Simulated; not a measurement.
# Ca: a trial structure relaxed, part 3 of 4

Where does this trial cell of Ca go when cell and atoms are let free?

DFT PBE, scalar-relativistic, plane waves, PAW.

## (4) Final relaxation

The end of the coarse run is the new start.

input.yaml reads:

```yaml
crystal:
  lattice:
    - [3.8148481912, -3.097e-07, 0.0]
    - [-1.9074238274, 3.3037556, 0.0]
    - [0.0, 0.0, 29.1704496]
  atoms:
    - { symbol: Ca, position: [0.0, 0.0, 0.2269119753] }
    - { symbol: Ca, position: [0.0, 0.0, 0.3558695805] }
  periodic: [true, true, false]
basis:
  ecutwfc: 420
kpoints:
  mp_grid: { grid: [18, 18, 1] }
hamiltonian:
  xc: pbe
scf:
  occupations: { method: gaussian, width: 0.1 }
output:
  forces: true
  stress: true
  eigenvalues: true
  write_density: true
  write_potential: true
  elf: true
  volumetric_format: npy
relax:
  adjacent_minimum: "off"
  f_tol: 0.01
  max_steps: 80
  cell: { stress_2d_tol: 0.02 }
```

Started as:

```sh
$ dft run input.yaml --threads 1 --pin off --max-ram 2048MiB --backend cpu --events-out ev --progress --plain --runs-dir out
```

Log:

```text
Warning: crystal.periodic: the lattice vector that does not repeat stood 0.000° off the slab's normal, 29.170 Å along it as the deck builds it. The run solves the slab on a vector along the normal, 31.324 Å long, with every atom where it was (on the deck's vector they left 25.41 Å outside them, and the widest stretch free of ions among them is 3.76 Å). A fractional position that the run reports is one of the run's cell, which starts as this one, and not of the deck's: it goes into a deck with that cell's vectors. The slab on that cell runs as it stands in a deck that lists each atom with its symbol and moment, types crystal.periodic and leaves out crystal.checkpoint, crystal.saddle_side, crystal.structure_sha256, crystal.space_group, crystal.setting, crystal.reduce_to_primitive, crystal.supercell, crystal.defects and each atom's wyckoff. Where those keys changed the vectors of the plane, lay the indices of each lattice_plane and lattice_line anew on these rows. Along the normal they count this vector already. An outside_sphere can name other atoms there (type this run's as sites). In the order of the run's atom list the slab is: crystal.lattice: [[3.8148481912, -3.097e-7, 0.0], [-1.9074238274, 3.3037556, 0.0], [-0.0, -0.0, 31.323502646046595]]; position: [0.0, 0.0, 0.21131494820105975]; position: [0.0, 0.0, 0.3314085202875159];
Warning: RAYON_NUM_THREADS=1 ignored (pool sized by the plan → 1); use --threads N
crystal.periodic: the lattice vector that does not repeat stood 0.000° off the slab's normal, 29.170 Å along it as the deck builds it. The run solves the slab on a vector along the normal, 31.324 Å long, with every atom where it was (on the deck's vector they left 25.41 Å outside them, and the widest stretch free of ions among them is 3.76 Å). A fractional position that the run reports is one of the run's cell, which starts as this one, and not of the deck's: it goes into a deck with that cell's vectors. The slab on that cell runs as it stands in a deck that lists each atom with its symbol and moment, types crystal.periodic and leaves out crystal.checkpoint, crystal.saddle_side, crystal.structure_sha256, crystal.space_group, crystal.setting, crystal.reduce_to_primitive, crystal.supercell, crystal.defects and each atom's wyckoff. Where those keys changed the vectors of the plane, lay the indices of each lattice_plane and lattice_line anew on these rows. Along the normal they count this vector already. An outside_sphere can name other atoms there (type this run's as sites). In the order of the run's atom list the slab is: crystal.lattice: [[3.8148481912, -3.097e-7, 0.0], [-1.9074238274, 3.3037556, 0.0], [-0.0, -0.0, 31.323502646046595]]; position: [0.0, 0.0, 0.21131494820105975]; position: [0.0, 0.0, 0.3314085202875159];
Engine: dft, x86_64-unknown-linux-gnu
Pseudopotentials: kind: paw
Pseudopotential: Ca, paw, valence charge 10, recommended cutoff 420 eV (normal), Ca.paw
Functional definition: PBE
  parameter kappa = 0.804
  parameter beta = 0.06672455060314922
  exchange = pbe_x(kappa = kappa, mu = beta*pi^2/3)
  correlation = pbe_c(beta = beta)
Crystal: 2 atoms, lattice volume = 394.780 Å³
Basis set: ecut = 420 eV, 7701 PW (Γ), exchange–correlation on 54×54×432 points (8 copies of the dense FFT grid, shifted against one another)
Bands: 14, of which v1, the nominal top of the filled ones, is band 10 counted from 1 (9 counted from 0)
Symmetry: 24 space group operations
Space group: P6/mmm (ITA 191), of the structure as read, at distance tolerance 7.3e-5 Å
k-points: 37 of 324
Non-local potential: Ca, projectors of the file, l = 0: 3, l = 1: 2, l = 2: 2
PAW form: soft (Blöchl's): semilocal exchange-correlation on the pseudo side does not see the compensation charge
PAW one-centre angular grid: Ca, 110 points (default); XC on 64 Gauss nodes
Initial density: superposition of atomic densities (neutral atoms: chi_scale 0, normalization atom), corrected by the library's trained network
Initial wavefunctions: pseudopotential atomic-orbital guess
Functional: x = pbe(κ = 0.804, μ = 0.2195149727645171), c = pbe(β = 0.06672455060314922)
SCF iter   1: F=—  HF=-3632.648648 eV  |F-HF|=—  |Δ(HF+E_count)|=         —  Δρ=1.22e-3  dr2=6.10e-2  ethr=1.77e-3  ⟨swp⟩=17.3  Hψ=6072  notcnv=0
preconditioner: auto → LDOS  [metal: Δε(μ)=0.023 eV  Ē_g=2.093 eV  σ=0.100 eV  W_gap=0.13  n_scr=16 (ndim 8)  ℏωp=3.7 eV  f_vac=0.689  D(μ)=4.90/eV (n_scr^D=14)  β→1.0]
SCF iter   2: F=—  HF=-3632.643295 eV  |F-HF|=—  |Δ(HF+E_count)|=   5.35e-3  Δρ=5.45e-4  dr2=4.39e-3  ethr=3.05e-4  ⟨swp⟩=2.2  Hψ=1019  notcnv=0
SCF iter   3: F=—  HF=-3632.643198 eV  |F-HF|=—  |Δ(HF+E_count)|=   9.71e-5  Δρ=2.73e-4  dr2=1.05e-3  ethr=2.19e-5  ⟨swp⟩=2.3  Hψ=851  notcnv=0
SCF iter   4: F=—  HF=-3632.643086 eV  |F-HF|=—  |Δ(HF+E_count)|=   1.12e-4  Δρ=5.13e-5  dr2=5.68e-5  ethr=5.27e-6  ⟨swp⟩=3.1  Hψ=901  notcnv=0
SCF iter   5: F=—  HF=-3632.643190 eV  |F-HF|=—  |Δ(HF+E_count)|=   1.04e-4  Δρ=1.47e-5  dr2=1.63e-6  ethr=2.84e-7  ⟨swp⟩=1.9  Hψ=607  notcnv=0
SCF iter   6: F=-3632.643191 eV  HF=-3632.643191 eV  |F-HF|=5.09e-8  |Δ(HF+E_count)|=   7.57e-7  Δρ=2.61e-6  dr2=5.29e-8  ethr=5.00e-10  ⟨swp⟩=16.7  Hψ=5710  notcnv=0
SCF 1 converged in 6 iterations: F = -3632.643191 eV  dr2 = 5.29e-8
relax step   1: F+E_penalty+E_count = -3632.64319066 eV  Δ(F+E_penalty+E_count) = +0.000e0 eV  max|allowed force component| = 4.661e-2 eV/Å  Δτ_max = 0.0000 Å  P = +0.091 N/m  Ω = 394.780 Å³  fix = [c, alpha, beta]  reactions: c +0.000 N/m  (6 SCF iters, dr2 threshold 1.00e-7 eV, accepted)
Crystal: 2 atoms, lattice volume = 395.348 Å³
Basis set: ecut = 420 eV, 7725 PW (Γ), exchange–correlation on 54×54×432 points (8 copies of the dense FFT grid, shifted against one another)
Initial density: handed on by an earlier stage of this run
Initial wavefunctions: those handed on with the density
iter 1 solved again at ethr=2.74e-5 eV; its pass at ethr=3.10e-3 eV (dr2=5.48e-3 eV) is discarded
SCF iter   1: F=—  HF=-3632.645497 eV  |F-HF|=—  |Δ(HF+E_count)|=         —  Δρ=4.21e-4  dr2=6.40e-3  ethr=2.74e-5  ⟨swp⟩=2.8  Hψ=4987  notcnv=0
preconditioner: auto → LDOS  [metal: Δε(μ)=0.019 eV  Ē_g=2.118 eV  σ=0.100 eV  W_gap=0.11  n_scr=16 (ndim 8)  ℏωp=3.7 eV  f_vac=0.694  D(μ)=4.72/eV (n_scr^D=14)  β→1.0]
SCF iter   2: F=—  HF=-3632.644826 eV  |F-HF|=—  |Δ(HF+E_count)|=   6.71e-4  Δρ=2.43e-4  dr2=1.45e-3  ethr=2.74e-5  ⟨swp⟩=2.6  Hψ=729  notcnv=0
SCF iter   3: F=—  HF=-3632.644692 eV  |F-HF|=—  |Δ(HF+E_count)|=   1.34e-4  Δρ=7.21e-5  dr2=5.18e-5  ethr=7.23e-6  ⟨swp⟩=2.8  Hψ=866  notcnv=0
SCF iter   4: F=—  HF=-3632.644776 eV  |F-HF|=—  |Δ(HF+E_count)|=   8.36e-5  Δρ=1.72e-5  dr2=3.26e-6  ethr=2.59e-7  ⟨swp⟩=2.6  Hψ=848  notcnv=0
SCF iter   5: F=—  HF=-3632.644776 eV  |F-HF|=—  |Δ(HF+E_count)|=   8.48e-7  Δρ=3.83e-6  dr2=3.79e-7  ethr=1.63e-8  ⟨swp⟩=2.4  Hψ=677  notcnv=0
SCF iter   6: F=-3632.644776 eV  HF=-3632.644776 eV  |F-HF|=3.90e-9  |Δ(HF+E_count)|=   1.76e-8  Δρ=1.26e-6  dr2=4.33e-8  ethr=6.79e-10  ⟨swp⟩=14.9  Hψ=4727  notcnv=0
SCF 2 converged in 6 iterations: F = -3632.644776 eV  dr2 = 4.33e-8
relax step   2: F+E_penalty+E_count = -3632.64477646 eV  Δ(F+E_penalty+E_count) = -1.586e-3 eV  max|allowed force component| = 2.716e-2 eV/Å  Δτ_max = 0.0203 Å  P = +0.064 N/m  Ω = 395.348 Å³  energy of the carried Pulay correction = -4.912e-6 eV  fix = [c, alpha, beta]  reactions: c +0.000 N/m  (6 SCF iters, dr2 threshold 1.36e-7 eV, accepted)
Crystal: 2 atoms, lattice volume = 396.400 Å³
iter 1 solved again at ethr=5.22e-5 eV; its pass at ethr=3.10e-3 eV (dr2=1.04e-2 eV) is discarded
SCF iter   1: F=—  HF=-3632.647000 eV  |F-HF|=—  |Δ(HF+E_count)|=         —  Δρ=5.86e-4  dr2=1.22e-2  ethr=5.22e-5  ⟨swp⟩=2.4  Hψ=5045  notcnv=0
preconditioner: auto → LDOS  [metal: Δε(μ)=0.014 eV  Ē_g=2.102 eV  σ=0.100 eV  W_gap=0.08  n_scr=16 (ndim 8)  ℏωp=3.7 eV  f_vac=0.694  D(μ)=4.53/eV (n_scr^D=14)  β→1.0]
SCF iter   2: F=—  HF=-3632.645706 eV  |F-HF|=—  |Δ(HF+E_count)|=   1.29e-3  Δρ=3.42e-4  dr2=2.63e-3  ethr=5.22e-5  ⟨swp⟩=2.9  Hψ=793  notcnv=0
SCF iter   3: F=—  HF=-3632.645455 eV  |F-HF|=—  |Δ(HF+E_count)|=   2.51e-4  Δρ=1.11e-4  dr2=1.23e-4  ethr=1.32e-5  ⟨swp⟩=2.5  Hψ=867  notcnv=0
SCF iter   4: F=—  HF=-3632.645434 eV  |F-HF|=—  |Δ(HF+E_count)|=   2.16e-5  Δρ=2.42e-5  dr2=6.57e-6  ethr=6.14e-7  ⟨swp⟩=2.9  Hψ=893  notcnv=0
SCF iter   5: F=—  HF=-3632.645510 eV  |F-HF|=—  |Δ(HF+E_count)|=   7.63e-5  Δρ=5.95e-6  dr2=8.57e-7  ethr=3.29e-8  ⟨swp⟩=2.2  Hψ=625  notcnv=0
SCF iter   6: F=—  HF=-3632.645510 eV  |F-HF|=—  |Δ(HF+E_count)|=   1.94e-8  Δρ=2.09e-6  dr2=9.25e-8  ethr=4.28e-9  ⟨swp⟩=2.6  Hψ=851  notcnv=0
SCF iter   7: F=-3632.645510 eV  HF=-3632.645510 eV  |F-HF|=2.43e-9  |Δ(HF+E_count)|=   3.26e-8  Δρ=8.48e-7  dr2=5.68e-9  ethr=2.31e-10  ⟨swp⟩=14.4  Hψ=4393  notcnv=0
SCF 3 converged in 7 iterations: F = -3632.645510 eV  dr2 = 5.68e-9
relax step   3: F+E_penalty+E_count = -3632.64550994 eV  Δ(F+E_penalty+E_count) = -7.335e-4 eV  max|allowed force component| = 4.977e-3 eV/Å  Δτ_max = 0.0287 Å  P = +0.010 N/m  Ω = 396.400 Å³  energy of the carried Pulay correction = -1.399e-5 eV  fix = [c, alpha, beta]  reactions: c +0.000 N/m  (7 SCF iters, dr2 threshold 4.61e-8 eV, accepted)
Initial wavefunctions: pseudopotential atomic-orbital guess (no wavefunctions were taken with the density)
iter 1 solved again at ethr=2.48e-6 eV; its pass at ethr=3.10e-3 eV (dr2=4.96e-4 eV) is discarded
SCF iter   1: F=—  HF=-3632.645446 eV  |F-HF|=—  |Δ(HF+E_count)|=         —  Δρ=2.33e-6  dr2=7.79e-9  ethr=2.48e-6  ⟨swp⟩=5.3  Hψ=7714  notcnv=0
eigensolver tolerance schedule: the retry pair's looser diagonalisation over-reported the residual by 63595.36 of it (diagonalisation noise at an unbounded share of the residual, at the tolerance the schedule requests for it); recorded, not acted on — ethr = c·dr2/N_el stays at c = 1.0e-1
preconditioner: auto → LDOS  [metal: Δε(μ)=0.007 eV  Ē_g=2.096 eV  σ=0.100 eV  W_gap=0.04  n_scr=16 (ndim 8)  ℏωp=3.7 eV  f_vac=0.694  D(μ)=4.72/eV (n_scr^D=14)  β→1.0]
SCF iter   2: F=—  HF=-3632.645524 eV  |F-HF|=—  |Δ(HF+E_count)|=   7.78e-5  Δρ=1.18e-6  dr2=4.29e-9  ethr=3.90e-11  ⟨swp⟩=5.0  Hψ=1763  notcnv=0
SCF iter   3: F=—  HF=-3632.645524 eV  |F-HF|=—  |Δ(HF+E_count)|=   1.99e-8  Δρ=3.05e-7  dr2=5.06e-10  ethr=2.14e-11  ⟨swp⟩=2.6  Hψ=859  notcnv=0
SCF iter   4: F=—  HF=-3632.645524 eV  |F-HF|=—  |Δ(HF+E_count)|=   1.74e-8  Δρ=2.24e-7  dr2=1.83e-10  ethr=2.53e-12  ⟨swp⟩=2.8  Hψ=981  notcnv=0
SCF iter   5: F=—  HF=-3632.645524 eV  |F-HF|=—  |Δ(HF+E_count)|=   3.17e-9  Δρ=7.08e-8  dr2=3.03e-11  ethr=1.00e-12  ⟨swp⟩=2.4  Hψ=896  notcnv=0
SCF iter   6: F=—  HF=-3632.645524 eV  |F-HF|=—  |Δ(HF+E_count)|=  3.07e-10  Δρ=1.63e-8  dr2=3.81e-12  ethr=1.00e-12  ⟨swp⟩=1.2  Hψ=525  notcnv=0
SCF iter   7: F=-3632.645524 eV  HF=-3632.645524 eV  |F-HF|=1.18e-11  |Δ(HF+E_count)|=  6.05e-11  Δρ=5.17e-9  dr2=3.78e-13  ethr=1.00e-12  ⟨swp⟩=10.3  Hψ=3325  notcnv=0
SCF 4 converged in 7 iterations: F = -3632.645524 eV  dr2 = 3.78e-13
relax step   4: F+E_penalty+E_count = -3632.64552409 eV  Δ(F+E_penalty+E_count) = -1.415e-5 eV  max|allowed force component| = 5.011e-3 eV/Å  Δτ_max = 0.0000 Å  P = +0.010 N/m  Ω = 396.400 Å³  fix = [c, alpha, beta]  reactions: c +0.000 N/m  stress off target by 9.61e-3 N/m on what of the cell is left free  SCF on the basis re-selected at this cell (its energy is not comparable with the rows above)  (7 SCF iters)
basis re-selected at this cell: Δ(F+E_penalty+E_count) = -1.415e-5 eV, ΔP = -0.000 N/m vs the last step (what re-selecting the basis moved, of the pressure what is left beyond the Pulay correction that the steps carried, after the strain that the cell walked since its last selection, with what the two solves' SCF thresholds leave and, on support functions, any second-order correction that the steps lacked; it is no measure of the basis error at this ecutwfc). This SCF's stress stands 9.61e-3 N/m from its target on what of the cell is left free (relax.cell.stress_2d_tol is 2.00e-2 N/m) and its largest allowed force component is 5.01e-3 eV/Å (relax.f_tol is 1.00e-2 eV/Å): within both
SCF converged after 7 iterations
Free energy (F): -3632.645524 eV
Harris-Foulkes:  -3632.645524 eV  (|F-HF|=1.18e-11)
Internal energy: -3632.621911 eV  (E = F + TS)
E sigma→0 (E₀):  -3632.633717 eV
Entropy (-TS):   -0.023613 eV (-11.807 meV/atom)
Fermi energy:    -3.196622 eV
--- Per-component energies (eV) ---
  E_band       = -521.007634
  E_kinetic    = 549.255185
  E_local      = -17898.405672  (includes V_loc(G=0)·N_el)
  E_nonlocal   = 127.359936
  E_hartree    = 8583.345553
  E_xc         = -270.478972
  E_vxc        = -337.015694  (∫ρ·V_xc dr)
  E_paw        = -1716.426001  (= ΣΔE_a)
  E_vpaw       = -128.892534  (= ΣTr[D̂ρ^β])
  E_aug_tail   = -0.000012  (compensation charges beyond the density's cutoff)
  E_ewald      = 6992.728073
  E_smearing   = -0.023613  (= −TS)
  E_closure    = 0.000000  (closes the sum)
  Σ components = -3632.645524   (vs F -3632.645524, Δ=0.00e0)
--- Forces (eV/Å), atoms counted from 1 ---
  atom   1  Ca     0.00000000    -0.00000000    -0.00501059
  atom   2  Ca     0.00000000     0.00000000     0.00501059
  max |Σ_I F_I| component: 0.00e0 eV/Å
--- 2D stress c σ (N/m, compression-positive) ---
        0.009607      -0.000000       0.000000
       -0.000000       0.009607       0.000000
        0.000000       0.000000       0.000000
  P = ½ c Tr σ = 0.0096 N/m
--- Band table (eV; the first three rows and the last of 37) ---
  k-point 0: bands = ["-45.7390", "-45.7339", "-26.8074", "-26.7405", "-26.6178", "-26.6178", "-26.6123", "-26.6123", "-6.6823", "-5.6445", "-3.4466", "-2.4165", "-2.3022", "-1.1035"]
  k-point 1: bands = ["-45.7386", "-45.7335", "-26.8069", "-26.7400", "-26.6217", "-26.6187", "-26.6161", "-26.6132", "-6.6332", "-5.5942", "-3.4295", "-2.3849", "-2.2779", "-1.1608"]
  k-point 2: bands = ["-45.7376", "-45.7325", "-26.8053", "-26.7387", "-26.6330", "-26.6272", "-26.6214", "-26.6158", "-6.4873", "-5.4454", "-3.3796", "-2.2928", "-2.2085", "-1.3195"]
  k-point 36: bands = ["-45.7257", "-45.7207", "-26.7866", "-26.7232", "-26.7075", "-26.7075", "-26.7003", "-26.7003", "-3.0788", "-3.0788", "-2.4435", "-2.4435", "-2.1965", "-2.0374"]
--- Relaxed structure (3 steps of the walk, 3 accepted, 1 SCFs on fresh bases) ---
  F+E_penalty+E_count = -3632.64552409 eV   max|allowed force component| = 5.011e-3 eV/Å   (the final SCF, on the basis selected at the relaxed cell)
  cell:  # Å, volume = 396.3998 Å³
    - [3.822664932158187, -3.1032991748521654e-7, 0.0]
    - [-1.9113321973255015, 3.310525096569867, 0.0]
    - [0.0, 0.0, 31.323502646046595]
  atoms:
    - { symbol: Ca, position: [0.0, 0.0, 0.21287682995998752] }
    - { symbol: Ca, position: [0.0, 0.0, 0.3298466385285882] }
```

Run time: 39 s. Hardware: 1 thread of AMD EPYC 7B13 (Zen 3), shared host; peak memory 0.67 GiB.

Step by step:

```tsv
step	energy from step 1 (eV/cell)	largest force component (eV/Å)	area (Å²)
1	0.0000	0.0466	12.603
2	-0.0016	0.0272	12.621
3	-0.0023	0.0050	12.655
4	-0.0023	0.0050	12.655
```

Step 1 is the start. The plane-wave basis is chosen anew at step 4, where the geometry repeats and the energy can jump. The program itself set the box along c to 31.3 Å, to cut off the images.

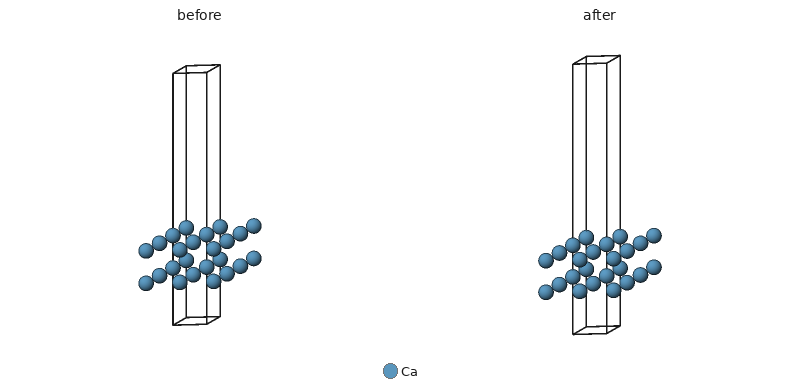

The sheet before (left) and after (right) the relaxation, at one scale.

```tsv
	before	after
a (Å)	3.815	3.823
b (Å)	3.815	3.823
γ (°)	120.0	120.0
area (Å²/atom)	6.30	6.33
thickness between outermost nuclei (Å)	3.76	3.66
shortest distance (Å)	3.762	3.664
layer group	p6/mmm (No. 80)	p6/mmm (No. 80)
```

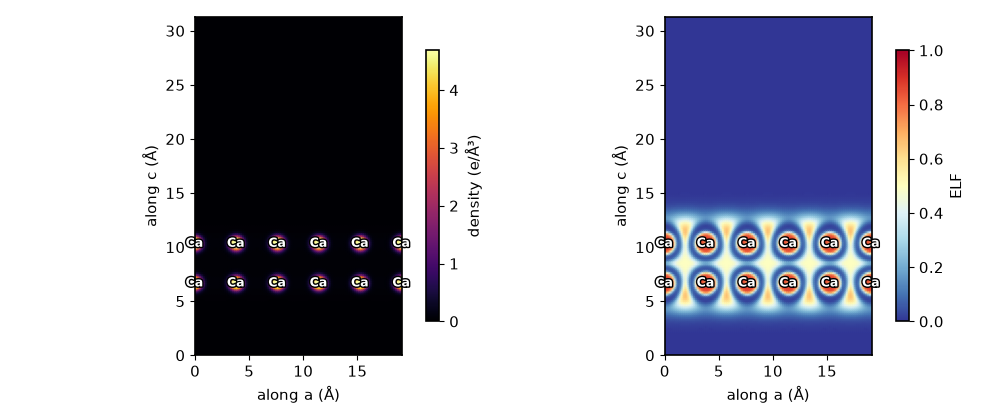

Density (left) and ELF (right) in a lattice plane of the grid's cell (edges 3.82 and 31.32 Å, at 0.000 of the third edge), which holds Ca. Only atoms in the plane are labelled; the density scale stops at 4.69 e/Å³. Both are smooth fields of the valence electrons: close to the nuclei they are not physical.

The highest ELF values outside the cores: 0.78 between the atoms, 2.3 Å from Ca; 0.66 outside the outer layer, 2.3 Å from Ca.

## (5) Relaxation repeated from the relaxed cell

input.yaml reads:

```yaml
crystal:
  lattice:
    - [3.8226649322, -3.103e-07, 0.0]
    - [-1.9113321973, 3.3105250966, 0.0]
    - [0.0, 0.0, 31.323502646]
  atoms:
    - { symbol: Ca, position: [0.0, 0.0, 0.21287683] }
    - { symbol: Ca, position: [0.0, 0.0, 0.3298466385] }
  periodic: [true, true, false]
basis:
  ecutwfc: 420
kpoints:
  mp_grid: { grid: [18, 18, 1] }
hamiltonian:
  xc: pbe
scf:
  occupations: { method: gaussian, width: 0.1 }
output:
  forces: true
  stress: true
  eigenvalues: true
relax:
  adjacent_minimum: "off"
  f_tol: 0.01
  max_steps: 80
  cell: { stress_2d_tol: 0.02 }
```

Started as:

```sh
$ dft run input.yaml --threads 1 --pin off --max-ram 2048MiB --backend cpu --events-out ev --progress --plain --runs-dir out
```

Log, cut to the lines that bear on the results:

```text
Warning: RAYON_NUM_THREADS=1 ignored (pool sized by the plan → 1); use --threads N
[...]
[... 3 set-up lines as earlier in the session ...]
[...]
Crystal: 2 atoms, lattice volume = 396.400 Å³
Basis set: ecut = 420 eV, 7725 PW (Γ), exchange–correlation on 54×54×432 points (8 copies of the dense FFT grid, shifted against one another)
[...]
--- Relaxed structure (1 steps of the walk, 1 accepted, 1 SCFs on fresh bases) ---
  F+E_penalty+E_count = -3632.64552409 eV   max|allowed force component| = 5.010e-3 eV/Å   (the final SCF, on the basis selected at the relaxed cell)
  cell:  # Å, volume = 396.3998 Å³
    - [3.822664932205128, -3.1034175238860894e-7, 0.0]
    - [-1.9113321973387225, 3.3105250966164355, 0.0]
    - [0.0, 0.0, 31.323502646]
  atoms:
    - { symbol: Ca, position: [0.0, 0.0, 0.21287683000000002] }
    - { symbol: Ca, position: [0.0, 0.0, 0.32984663850000007] }
```

Run time: 20 s. Hardware: 1 thread of AMD EPYC 7B13 (Zen 3), shared host; peak memory 0.66 GiB.

The steps of the relaxation:

```tsv
step	energy from step 1 (eV/cell)	largest force component (eV/Å)	area (Å²)
1	0.0000	0.0049	12.655
2	0.0000	0.0050	12.655
```

Step 1 is the start. The plane-wave basis is chosen anew at step 2, where the geometry repeats and the energy can jump.

```tsv
	before	after
a (Å)	3.823	3.823
b (Å)	3.823	3.823
γ (°)	120.0	120.0
area (Å²/atom)	6.33	6.33
thickness between outermost nuclei (Å)	3.66	3.66
shortest distance (Å)	3.664	3.664
layer group	p6/mmm (No. 80)	p6/mmm (No. 80)
```

[end of part 3 of 4]
